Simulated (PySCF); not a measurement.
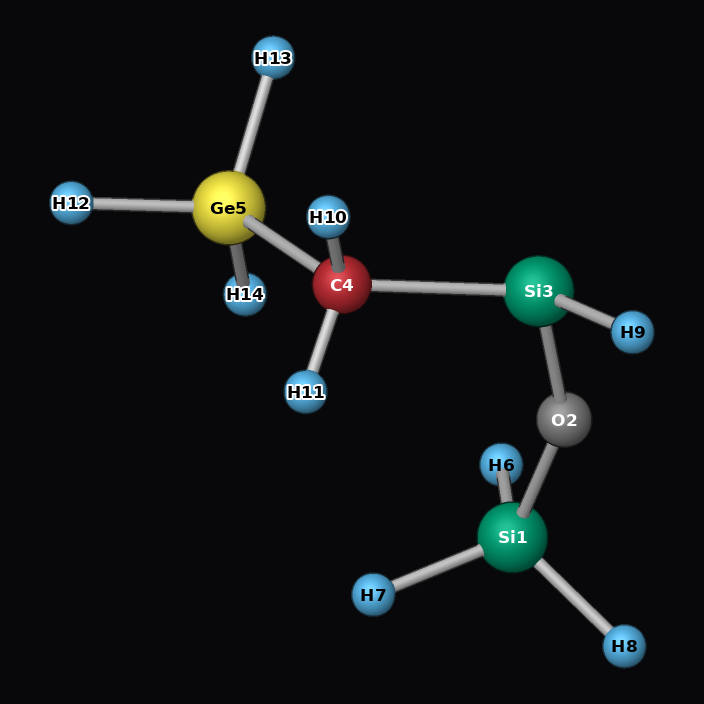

The questions are on Mulliken spin populations. The species is neutral and a spin doublet. Computed geometry: GFN2-xTB optimisation. No frequency run is at hand to confirm it as a minimum. Method: UKS B3LYP, def2-TZVP-core on Ge, pcH-1 on C H O Si, non-relativistic (PySCF 2.14.0).

List the Mulliken spin populations.

```json
{"atom": "Si1", "value (e)": "0.00"}
{"atom": "O2", "value (e)": "0.05"}
{"atom": "Si3", "value (e)": "0.84"}
{"atom": "C4", "value (e)": "0.04"}
{"atom": "Ge5", "value (e)": "−0.01"}
{"atom": "H6", "value (e)": "0.00"}
{"atom": "H7", "value (e)": "0.00"}
{"atom": "H8", "value (e)": "0.00"}
{"atom": "H9", "value (e)": "0.06"}
{"atom": "H10", "value (e)": "0.00"}
{"atom": "H11", "value (e)": "0.02"}
{"atom": "H12", "value (e)": "0.00"}
{"atom": "H13", "value (e)": "0.00"}
{"atom": "H14", "value (e)": "0.00"}
```

Mulliken values depend strongly on the basis set. The geometry is semi-empirical. Around Ge, Si such bond lengths and angles can be off by a tenth of an ångström or more and by several degrees, and values that hang on the shape move with them.

Run time: the PySCF run behind this (14 atoms in its input) took 2.5 min on one thread of Arm Neoverse V1, with a peak memory of 1.3 GiB. The host was shared with other jobs.
